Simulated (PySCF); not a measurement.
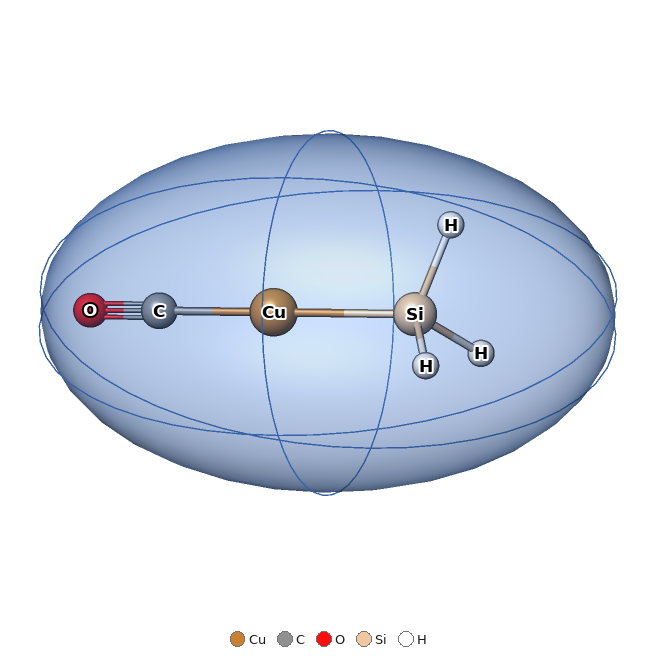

The ellipsoid shows the static dipole polarisability: its half-axes are proportional to the principal values. Charge 0, singlet. Computed geometry: PBE0-D3(BJ)/def2-SVP optimisation. No frequency run is at hand to confirm it as a minimum. Level of theory: ωB97X-D/def2-SVPD (PySCF 2.14.0).

Question. Give the principal values, the mean and the anisotropy.

Answer. Principal values 60.3, 60.3, 100.7 bohr³; mean 73.8 bohr³ (10.93 Å³); anisotropy 40.5 bohr³, so the longest axis is 1.67 times the shortest.

Time and hardware: the TDDFT wB97X-D/def2-SVPD run behind this (7 atoms in its input) took 11 s of wall time on one thread (processor not recorded).
